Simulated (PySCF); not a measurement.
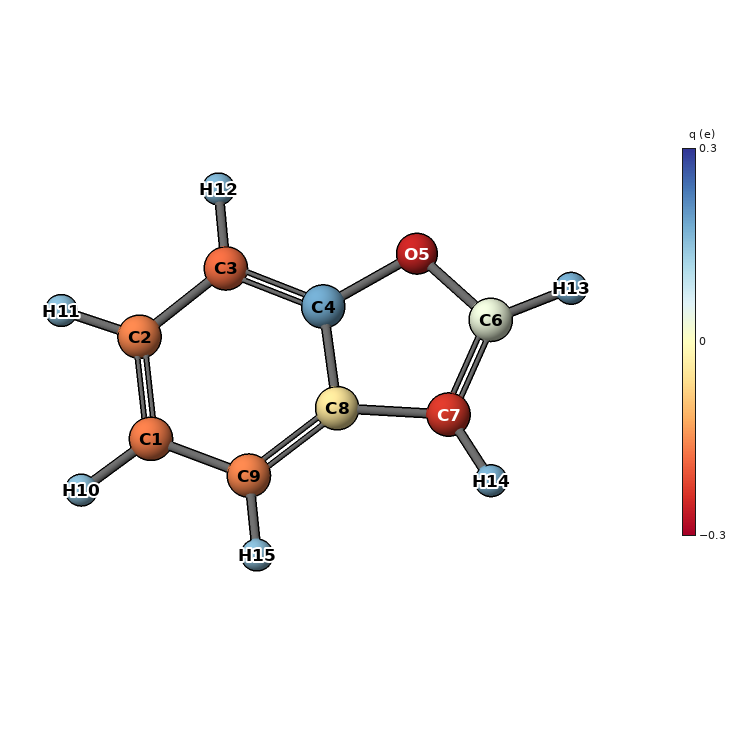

Atoms are coloured by their IAO charges. The geometry was computed by an optimisation with PBE0-D3(BJ)/def2-SVP. No frequency run is at hand to confirm it as a minimum. Level of theory: PBE0/pcSseg-1, gas phase (PySCF 2.14.0).

Q: Which atom carries the highest charge (most positive or least negative)?

A: C4 (0.18 e).

Q: And the lowest?

A: O5 (−0.25 e).

List the IAO charges.

```
atom  value (e)
  C1      −0.16
  C2      −0.15
  C3      −0.18
  C4       0.18
  O5      −0.25
  C6       0.03
  C7      −0.23
  C8      −0.04
  C9      −0.16
 H10       0.15
 H11       0.15
 H12       0.16
 H13       0.17
 H14       0.17
 H15       0.15
```

Time and hardware: the PBE0/pcSseg-1 NMR shielding run behind this (15 atoms in its input) needed 26 s of wall time on one thread (processor not recorded).
